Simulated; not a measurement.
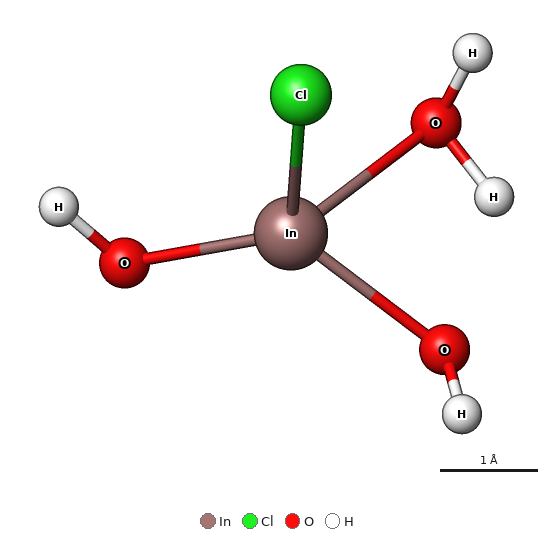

The input geometry (ball-and-stick view, seen on its broad side). Sticks mark near contacts. Bond lengths as drawn: Cl–In 2.37 Å, H–O 0.97 to 0.99 Å and In–O 1.99 to 2.31 Å.

Molecular dynamics of InH₄ClO₃ (part 1 of 3)

System: InH₄ClO₃.
Method: RKS r2SCAN-D4/def2-SVP.

It belongs to a series of runs on one base structure; here: dynamics from the highest image of the converged band.

Input file
```yaml
crystal:
  periodic: [false, false, false]
  atoms:
    - { symbol: In, position_ang: [-0.231181, -0.111016, 0.196961] }
    - { symbol: Cl, position_ang: [-0.323562, -1.1201, 2.341395] }
    - { symbol: O, position_ang: [1.60787, 0.42673, -0.458693] }
    - { symbol: H, position_ang: [2.249488, -0.277051, -0.615149] }
    - { symbol: O, position_ang: [-1.791971, -0.217525, -1.036825] }
    - { symbol: H, position_ang: [-2.547448, -0.619019, -0.58347] }
    - { symbol: O, position_ang: [0.160341, 2.045606, 0.918831] }
    - { symbol: H, position_ang: [1.06736, 1.930371, 0.544597] }
    - { symbol: H, position_ang: [0.275404, 2.039505, 1.881851] }
basis:
  gaussian: { orbitals: def2-SVP }
hamiltonian:
  xc: r2scan
  dispersion: d4
md:
  timestep: 0.5
  n_steps: 200
  ensemble: nve
  temperature: 100.0
  initial_velocities: maxwell_boltzmann
  seed: 9695
```

Launched with:
```bash
dft run input.yaml --threads 4 --pin off --max-ram 5120MiB --backend cpu --events-out ev --progress --plain --runs-dir out
```

What the program printed
```
Engine: dft, x86_64-unknown-linux-gnu
Functional definition: r2SCAN
  parameter k0 = 0.174
  parameter k1 = 0.065
  parameter a1 = 4.9479
  exchange = r2scan_x(k0 = k0, k1 = k1, a1 = a1)
  correlation = r2scan_c
1172 factors; their error is unknown
mean field evaluation 1: about -23880.3728 eV, gradient 8.9e1 eV
mean field evaluation 2: about -23792.5361 eV, gradient 2.1e2 eV
mean field evaluation 4: about -23894.0877 eV, gradient 1.9e1 eV
mean field evaluation 8: about -23894.7469 eV, gradient 1.9e-1 eV
mean field evaluation 16: about -23894.7162 eV, gradient 1.2e-4 eV
mean field -23894.71624522 eV, -878.1146255915 hartree, gradient 2.1e-5 eV, S^2 0.000000; 0 other end points of the search recorded, 0 dependent functions left out
the calculation of the forces begins
reference -23894.71626224 eV, -878.1146262170 hartree; 33, 33 occupied and 73, 73 virtual orbitals, 1172 factors
md step     0: t =     0.00 fs  T =   100.0 K  F+E_penalty+E_count = -23894.76126806 eV  E_kin = 0.090482 eV  conserved = -23894.67078606 eV  (29 SCF iters)
these checks for a lower state are left out or cut short: starts, cluster_reference, orbital_swaps, neighbouring_geometries, increment
1172 factors; their error is unknown
mean field -23894.71326099 eV, -878.1145159231 hartree, gradient 1.2e-5 eV, S^2 0.000000; 0 other end points of the search recorded, 0 dependent functions left out
the calculation of the forces begins
reference -23894.71327800 eV, -878.1145165483 hartree; 33, 33 occupied and 73, 73 virtual orbitals, 1172 factors
md step     1: t =     0.50 fs  T =    96.8 K  F+E_penalty+E_count = -23894.75827388 eV  E_kin = 0.087596 eV  conserved = -23894.67067777 eV  (32 SCF iters)
[... from here on the SCF iterations and repeated set-up lines of each step are left out, up to the last step ...]
md step     2: t =     1.00 fs  T =    88.7 K  F+E_penalty+E_count = -23894.75069640 eV  E_kin = 0.080248 eV  conserved = -23894.67044866 eV  (31 SCF iters)
md step     3: t =     1.50 fs  T =    79.4 K  F+E_penalty+E_count = -23894.74204047 eV  E_kin = 0.071829 eV  conserved = -23894.67021125 eV  (33 SCF iters)
md step     4: t =     2.00 fs  T =    72.9 K  F+E_penalty+E_count = -23894.73598515 eV  E_kin = 0.065917 eV  conserved = -23894.67006797 eV  (33 SCF iters)
md step     5: t =     2.50 fs  T =    71.5 K  F+E_penalty+E_count = -23894.73476745 eV  E_kin = 0.064693 eV  conserved = -23894.67007482 eV  (33 SCF iters)
md step     6: t =     3.00 fs  T =    75.2 K  F+E_penalty+E_count = -23894.73828559 eV  E_kin = 0.068059 eV  conserved = -23894.67022632 eV  (33 SCF iters)
md step     7: t =     3.50 fs  T =    81.5 K  F+E_penalty+E_count = -23894.74418106 eV  E_kin = 0.073722 eV  conserved = -23894.67045937 eV  (33 SCF iters)
md step     8: t =     4.00 fs  T =    86.4 K  F+E_penalty+E_count = -23894.74884147 eV  E_kin = 0.078168 eV  conserved = -23894.67067308 eV  (33 SCF iters)
md step     9: t =     4.50 fs  T =    86.5 K  F+E_penalty+E_count = -23894.74899400 eV  E_kin = 0.078230 eV  conserved = -23894.67076379 eV  (33 SCF iters)
md step    10: t =     5.00 fs  T =    80.3 K  F+E_penalty+E_count = -23894.74331694 eV  E_kin = 0.072645 eV  conserved = -23894.67067181 eV  (33 SCF iters)
md step    11: t =     5.50 fs  T =    69.5 K  F+E_penalty+E_count = -23894.73332670 eV  E_kin = 0.062901 eV  conserved = -23894.67042532 eV  (33 SCF iters)
md step    12: t =     6.00 fs  T =    58.3 K  F+E_penalty+E_count = -23894.72288676 eV  E_kin = 0.052739 eV  conserved = -23894.67014775 eV  (33 SCF iters)
md step    13: t =     6.50 fs  T =    51.2 K  F+E_penalty+E_count = -23894.71628364 eV  E_kin = 0.046285 eV  conserved = -23894.66999823 eV  (33 SCF iters)
md step    14: t =     7.00 fs  T =    50.5 K  F+E_penalty+E_count = -23894.71580682 eV  E_kin = 0.045738 eV  conserved = -23894.67006867 eV  (32 SCF iters)
md step    15: t =     7.50 fs  T =    55.3 K  F+E_penalty+E_count = -23894.72037515 eV  E_kin = 0.050060 eV  conserved = -23894.67031476 eV  (32 SCF iters)
md step    16: t =     8.00 fs  T =    61.5 K  F+E_penalty+E_count = -23894.72620049 eV  E_kin = 0.055612 eV  conserved = -23894.67058825 eV  (32 SCF iters)
md step    17: t =     8.50 fs  T =    64.4 K  F+E_penalty+E_count = -23894.72902668 eV  E_kin = 0.058288 eV  conserved = -23894.67073872 eV  (30 SCF iters)
md step    18: t =     9.00 fs  T =    61.6 K  F+E_penalty+E_count = -23894.72644031 eV  E_kin = 0.055740 eV  conserved = -23894.67070012 eV  (32 SCF iters)
md step    19: t =     9.50 fs  T =    53.5 K  F+E_penalty+E_count = -23894.71893418 eV  E_kin = 0.048425 eV  conserved = -23894.67050890 eV  (32 SCF iters)
md step    20: t =    10.00 fs  T =    43.2 K  F+E_penalty+E_count = -23894.70939724 eV  E_kin = 0.039131 eV  conserved = -23894.67026575 eV  (33 SCF iters)
md step    21: t =    10.50 fs  T =    34.8 K  F+E_penalty+E_count = -23894.70157607 eV  E_kin = 0.031496 eV  conserved = -23894.67007999 eV  (33 SCF iters)
md step    22: t =    11.00 fs  T =    31.3 K  F+E_penalty+E_count = -23894.69835926 eV  E_kin = 0.028333 eV  conserved = -23894.67002653 eV  (26 SCF iters)
md step    23: t =    11.50 fs  T =    33.7 K  F+E_penalty+E_count = -23894.70058560 eV  E_kin = 0.030462 eV  conserved = -23894.67012321 eV  (25 SCF iters)
md step    24: t =    12.00 fs  T =    40.3 K  F+E_penalty+E_count = -23894.70675147 eV  E_kin = 0.036422 eV  conserved = -23894.67032915 eV  (33 SCF iters)
md step    25: t =    12.50 fs  T =    47.6 K  F+E_penalty+E_count = -23894.71365773 eV  E_kin = 0.043099 eV  conserved = -23894.67055897 eV  (33 SCF iters)
md step    26: t =    13.00 fs  T =    52.0 K  F+E_penalty+E_count = -23894.71776597 eV  E_kin = 0.047056 eV  conserved = -23894.67070959 eV  (33 SCF iters)
md step    27: t =    13.50 fs  T =    51.0 K  F+E_penalty+E_count = -23894.71681480 eV  E_kin = 0.046115 eV  conserved = -23894.67070019 eV  (33 SCF iters)
md step    28: t =    14.00 fs  T =    44.8 K  F+E_penalty+E_count = -23894.71105349 eV  E_kin = 0.040536 eV  conserved = -23894.67051750 eV  (32 SCF iters)
md step    29: t =    14.50 fs  T =    36.6 K  F+E_penalty+E_count = -23894.70339199 eV  E_kin = 0.033149 eV  conserved = -23894.67024345 eV  (32 SCF iters)
md step    30: t =    15.00 fs  T =    31.0 K  F+E_penalty+E_count = -23894.69809051 eV  E_kin = 0.028062 eV  conserved = -23894.67002895 eV  (33 SCF iters)
md step    31: t =    15.50 fs  T =    31.4 K  F+E_penalty+E_count = -23894.69844592 eV  E_kin = 0.028441 eV  conserved = -23894.67000523 eV  (26 SCF iters)
md step    32: t =    16.00 fs  T =    38.3 K  F+E_penalty+E_count = -23894.70481521 eV  E_kin = 0.034624 eV  conserved = -23894.67019093 eV  (33 SCF iters)
md step    33: t =    16.50 fs  T =    48.5 K  F+E_penalty+E_count = -23894.71434289 eV  E_kin = 0.043867 eV  conserved = -23894.67047564 eV  (33 SCF iters)
md step    34: t =    17.00 fs  T =    57.4 K  F+E_penalty+E_count = -23894.72262657 eV  E_kin = 0.051929 eV  conserved = -23894.67069743 eV  (33 SCF iters)
md step    35: t =    17.50 fs  T =    61.3 K  F+E_penalty+E_count = -23894.72618171 eV  E_kin = 0.055436 eV  conserved = -23894.67074608 eV  (33 SCF iters)
md step    36: t =    18.00 fs  T =    59.2 K  F+E_penalty+E_count = -23894.72416237 eV  E_kin = 0.053548 eV  conserved = -23894.67061468 eV  (30 SCF iters)
md step    37: t =    18.50 fs  T =    53.2 K  F+E_penalty+E_count = -23894.71852029 eV  E_kin = 0.048138 eV  conserved = -23894.67038278 eV  (33 SCF iters)
md step    38: t =    19.00 fs  T =    47.1 K  F+E_penalty+E_count = -23894.71281098 eV  E_kin = 0.042648 eV  conserved = -23894.67016309 eV  (32 SCF iters)
md step    39: t =    19.50 fs  T =    44.6 K  F+E_penalty+E_count = -23894.71044290 eV  E_kin = 0.040393 eV  conserved = -23894.67004972 eV  (33 SCF iters)
md step    40: t =    20.00 fs  T =    47.6 K  F+E_penalty+E_count = -23894.71318969 eV  E_kin = 0.043104 eV  conserved = -23894.67008578 eV  (32 SCF iters)
md step    41: t =    20.50 fs  T =    55.5 K  F+E_penalty+E_count = -23894.72049457 eV  E_kin = 0.050240 eV  conserved = -23894.67025429 eV  (31 SCF iters)
md step    42: t =    21.00 fs  T =    65.5 K  F+E_penalty+E_count = -23894.72973340 eV  E_kin = 0.059247 eV  conserved = -23894.67048668 eV  (32 SCF iters)
md step    43: t =    21.50 fs  T =    73.6 K  F+E_penalty+E_count = -23894.73730518 eV  E_kin = 0.066621 eV  conserved = -23894.67068399 eV  (32 SCF iters)
md step    44: t =    22.00 fs  T =    76.8 K  F+E_penalty+E_count = -23894.74019699 eV  E_kin = 0.069447 eV  conserved = -23894.67075005 eV  (32 SCF iters)
md step    45: t =    22.50 fs  T =    73.9 K  F+E_penalty+E_count = -23894.73747244 eV  E_kin = 0.066836 eV  conserved = -23894.67063650 eV  (32 SCF iters)
md step    46: t =    23.00 fs  T =    67.0 K  F+E_penalty+E_count = -23894.73097589 eV  E_kin = 0.060592 eV  conserved = -23894.67038373 eV  (31 SCF iters)
md step    47: t =    23.50 fs  T =    60.3 K  F+E_penalty+E_count = -23894.72465181 eV  E_kin = 0.054529 eV  conserved = -23894.67012268 eV  (32 SCF iters)
md step    48: t =    24.00 fs  T =    58.0 K  F+E_penalty+E_count = -23894.72251342 eV  E_kin = 0.052504 eV  conserved = -23894.67000900 eV  (32 SCF iters)
md step    49: t =    24.50 fs  T =    62.1 K  F+E_penalty+E_count = -23894.72629106 eV  E_kin = 0.056173 eV  conserved = -23894.67011761 eV  (32 SCF iters)
md step    50: t =    25.00 fs  T =    70.7 K  F+E_penalty+E_count = -23894.73431679 eV  E_kin = 0.063933 eV  conserved = -23894.67038409 eV  (32 SCF iters)
md step    51: t =    25.50 fs  T =    79.4 K  F+E_penalty+E_count = -23894.74249570 eV  E_kin = 0.071846 eV  conserved = -23894.67064962 eV  (32 SCF iters)
md step    52: t =    26.00 fs  T =    83.9 K  F+E_penalty+E_count = -23894.74670787 eV  E_kin = 0.075939 eV  conserved = -23894.67076933 eV  (32 SCF iters)
md step    53: t =    26.50 fs  T =    82.2 K  F+E_penalty+E_count = -23894.74503652 eV  E_kin = 0.074342 eV  conserved = -23894.67069418 eV  (32 SCF iters)
md step    54: t =    27.00 fs  T =    75.2 K  F+E_penalty+E_count = -23894.73856513 eV  E_kin = 0.068086 eV  conserved = -23894.67047959 eV  (33 SCF iters)
md step    55: t =    27.50 fs  T =    66.7 K  F+E_penalty+E_count = -23894.73056926 eV  E_kin = 0.060332 eV  conserved = -23894.67023767 eV  (30 SCF iters)
md step    56: t =    28.00 fs  T =    60.5 K  F+E_penalty+E_count = -23894.72479584 eV  E_kin = 0.054719 eV  conserved = -23894.67007718 eV  (33 SCF iters)
md step    57: t =    28.50 fs  T =    59.3 K  F+E_penalty+E_count = -23894.72375423 eV  E_kin = 0.053693 eV  conserved = -23894.67006141 eV  (32 SCF iters)
md step    58: t =    29.00 fs  T =    63.6 K  F+E_penalty+E_count = -23894.72770180 eV  E_kin = 0.057510 eV  conserved = -23894.67019228 eV  (32 SCF iters)
md step    59: t =    29.50 fs  T =    70.9 K  F+E_penalty+E_count = -23894.73460420 eV  E_kin = 0.064190 eV  conserved = -23894.67041434 eV  (32 SCF iters)
md step    60: t =    30.00 fs  T =    77.8 K  F+E_penalty+E_count = -23894.74100887 eV  E_kin = 0.070374 eV  conserved = -23894.67063455 eV  (32 SCF iters)
md step    61: t =    30.50 fs  T =    80.4 K  F+E_penalty+E_count = -23894.74352607 eV  E_kin = 0.072775 eV  conserved = -23894.67075070 eV  (32 SCF iters)
md step    62: t =    31.00 fs  T =    77.1 K  F+E_penalty+E_count = -23894.74042907 eV  E_kin = 0.069736 eV  conserved = -23894.67069312 eV  (32 SCF iters)
md step    63: t =    31.50 fs  T =    68.8 K  F+E_penalty+E_count = -23894.73269892 eV  E_kin = 0.062227 eV  conserved = -23894.67047149 eV  (33 SCF iters)
md step    64: t =    32.00 fs  T =    59.3 K  F+E_penalty+E_count = -23894.72381826 eV  E_kin = 0.053625 eV  conserved = -23894.67019326 eV  (33 SCF iters)
md step    65: t =    32.50 fs  T =    53.1 K  F+E_penalty+E_count = -23894.71808161 eV  E_kin = 0.048063 eV  conserved = -23894.67001885 eV  (33 SCF iters)
md step    66: t =    33.00 fs  T =    53.2 K  F+E_penalty+E_count = -23894.71815407 eV  E_kin = 0.048095 eV  conserved = -23894.67005913 eV  (32 SCF iters)
md step    67: t =    33.50 fs  T =    58.7 K  F+E_penalty+E_count = -23894.72341325 eV  E_kin = 0.053122 eV  conserved = -23894.67029111 eV  (33 SCF iters)
md step    68: t =    34.00 fs  T =    66.0 K  F+E_penalty+E_count = -23894.73029699 eV  E_kin = 0.059724 eV  conserved = -23894.67057259 eV  (33 SCF iters)
md step    69: t =    34.50 fs  T =    70.4 K  F+E_penalty+E_count = -23894.73444999 eV  E_kin = 0.063708 eV  conserved = -23894.67074181 eV  (33 SCF iters)
md step    70: t =    35.00 fs  T =    69.0 K  F+E_penalty+E_count = -23894.73319016 eV  E_kin = 0.062472 eV  conserved = -23894.67071833 eV  (33 SCF iters)
md step    71: t =    35.50 fs  T =    62.2 K  F+E_penalty+E_count = -23894.72678364 eV  E_kin = 0.056251 eV  conserved = -23894.67053267 eV  (32 SCF iters)
md step    72: t =    36.00 fs  T =    52.8 K  F+E_penalty+E_count = -23894.71803003 eV  E_kin = 0.047742 eV  conserved = -23894.67028838 eV  (33 SCF iters)
md step    73: t =    36.50 fs  T =    44.9 K  F+E_penalty+E_count = -23894.71068948 eV  E_kin = 0.040590 eV  conserved = -23894.67009993 eV  (32 SCF iters)
md step    74: t =    37.00 fs  T =    41.6 K  F+E_penalty+E_count = -23894.70769597 eV  E_kin = 0.037652 eV  conserved = -23894.67004393 eV  (30 SCF iters)
md step    75: t =    37.50 fs  T =    44.0 K  F+E_penalty+E_count = -23894.70993556 eV  E_kin = 0.039798 eV  conserved = -23894.67013748 eV  (33 SCF iters)
md step    76: t =    38.00 fs  T =    50.4 K  F+E_penalty+E_count = -23894.71595907 eV  E_kin = 0.045619 eV  conserved = -23894.67033977 eV  (32 SCF iters)
md step    77: t =    38.50 fs  T =    57.5 K  F+E_penalty+E_count = -23894.72262626 eV  E_kin = 0.052059 eV  conserved = -23894.67056729 eV  (33 SCF iters)
md step    78: t =    39.00 fs  T =    61.6 K  F+E_penalty+E_count = -23894.72643582 eV  E_kin = 0.055717 eV  conserved = -23894.67071867 eV  (32 SCF iters)
md step    79: t =    39.50 fs  T =    60.1 K  F+E_penalty+E_count = -23894.72512050 eV  E_kin = 0.054409 eV  conserved = -23894.67071185 eV  (32 SCF iters)
md step    80: t =    40.00 fs  T =    53.5 K  F+E_penalty+E_count = -23894.71889727 eV  E_kin = 0.048367 eV  conserved = -23894.67053067 eV  (31 SCF iters)
md step    81: t =    40.50 fs  T =    44.7 K  F+E_penalty+E_count = -23894.71065716 eV  E_kin = 0.040401 eV  conserved = -23894.67025610 eV  (32 SCF iters)
md step    82: t =    41.00 fs  T =    38.3 K  F+E_penalty+E_count = -23894.70466852 eV  E_kin = 0.034627 eV  conserved = -23894.67004129 eV  (33 SCF iters)
md step    83: t =    41.50 fs  T =    37.8 K  F+E_penalty+E_count = -23894.70422771 eV  E_kin = 0.034207 eV  conserved = -23894.67002059 eV  (33 SCF iters)
md step    84: t =    42.00 fs  T =    43.6 K  F+E_penalty+E_count = -23894.70964073 eV  E_kin = 0.039430 eV  conserved = -23894.67021095 eV  (33 SCF iters)
md step    85: t =    42.50 fs  T =    52.5 K  F+E_penalty+E_count = -23894.71797670 eV  E_kin = 0.047481 eV  conserved = -23894.67049537 eV  (32 SCF iters)
md step    86: t =    43.00 fs  T =    59.8 K  F+E_penalty+E_count = -23894.72482986 eV  E_kin = 0.054123 eV  conserved = -23894.67070673 eV  (31 SCF iters)
md step    87: t =    43.50 fs  T =    62.0 K  F+E_penalty+E_count = -23894.72686015 eV  E_kin = 0.056123 eV  conserved = -23894.67073719 eV  (32 SCF iters)
md step    88: t =    44.00 fs  T =    58.5 K  F+E_penalty+E_count = -23894.72347923 eV  E_kin = 0.052890 eV  conserved = -23894.67058942 eV  (33 SCF iters)
md step    89: t =    44.50 fs  T =    51.4 K  F+E_penalty+E_count = -23894.71686969 eV  E_kin = 0.046517 eV  conserved = -23894.67035276 eV  (33 SCF iters)
md step    90: t =    45.00 fs  T =    44.8 K  F+E_penalty+E_count = -23894.71064638 eV  E_kin = 0.040503 eV  conserved = -23894.67014289 eV  (33 SCF iters)
md step    91: t =    45.50 fs  T =    42.0 K  F+E_penalty+E_count = -23894.70806240 eV  E_kin = 0.038014 eV  conserved = -23894.67004797 eV  (33 SCF iters)
md step    92: t =    46.00 fs  T =    44.8 K  F+E_penalty+E_count = -23894.71060923 eV  E_kin = 0.040508 eV  conserved = -23894.67010103 eV  (33 SCF iters)
md step    93: t =    46.50 fs  T =    52.2 K  F+E_penalty+E_count = -23894.71747504 eV  E_kin = 0.047199 eV  conserved = -23894.67027646 eV  (30 SCF iters)
md step    94: t =    47.00 fs  T =    61.3 K  F+E_penalty+E_count = -23894.72593787 eV  E_kin = 0.055435 eV  conserved = -23894.67050321 eV  (33 SCF iters)
md step    95: t =    47.50 fs  T =    68.3 K  F+E_penalty+E_count = -23894.73250453 eV  E_kin = 0.061821 eV  conserved = -23894.67068375 eV  (33 SCF iters)
md step    96: t =    48.00 fs  T =    70.4 K  F+E_penalty+E_count = -23894.73444842 eV  E_kin = 0.063721 eV  conserved = -23894.67072760 eV  (33 SCF iters)
md step    97: t =    48.50 fs  T =    67.0 K  F+E_penalty+E_count = -23894.73120323 eV  E_kin = 0.060608 eV  conserved = -23894.67059565 eV  (33 SCF iters)
md step    98: t =    49.00 fs  T =    60.3 K  F+E_penalty+E_count = -23894.72491538 eV  E_kin = 0.054576 eV  conserved = -23894.67033947 eV  (32 SCF iters)
md step    99: t =    49.50 fs  T =    54.7 K  F+E_penalty+E_count = -23894.71959080 eV  E_kin = 0.049495 eV  conserved = -23894.67009626 eV  (32 SCF iters)
md step   100: t =    50.00 fs  T =    54.1 K  F+E_penalty+E_count = -23894.71897373 eV  E_kin = 0.048959 eV  conserved = -23894.67001482 eV  (32 SCF iters)
md step   101: t =    50.50 fs  T =    59.8 K  F+E_penalty+E_count = -23894.72430044 eV  E_kin = 0.054149 eV  conserved = -23894.67015116 eV  (33 SCF iters)
md step   102: t =    51.00 fs  T =    69.7 K  F+E_penalty+E_count = -23894.73346683 eV  E_kin = 0.063044 eV  conserved = -23894.67042295 eV  (33 SCF iters)
md step   103: t =    51.50 fs  T =    79.1 K  F+E_penalty+E_count = -23894.74227024 eV  E_kin = 0.071602 eV  conserved = -23894.67066800 eV  (33 SCF iters)
md step   104: t =    52.00 fs  T =    84.1 K  F+E_penalty+E_count = -23894.74686492 eV  E_kin = 0.076110 eV  conserved = -23894.67075511 eV  (33 SCF iters)
md step   105: t =    52.50 fs  T =    83.0 K  F+E_penalty+E_count = -23894.74579133 eV  E_kin = 0.075136 eV  conserved = -23894.67065538 eV  (33 SCF iters)
md step   106: t =    53.00 fs  T =    77.4 K  F+E_penalty+E_count = -23894.74047595 eV  E_kin = 0.070038 eV  conserved = -23894.67043750 eV  (32 SCF iters)
md step   107: t =    53.50 fs  T =    70.7 K  F+E_penalty+E_count = -23894.73422426 eV  E_kin = 0.064011 eV  conserved = -23894.67021308 eV  (33 SCF iters)
```

The r2SCAN-D4/def2-SVP dynamics run behind this (9 atoms in its input) took 3.5 min on 4 threads of Intel Xeon 6975P-C (Granite Rapids), with a peak memory of 0.21 GiB. The host was shared, and the program was a development build.
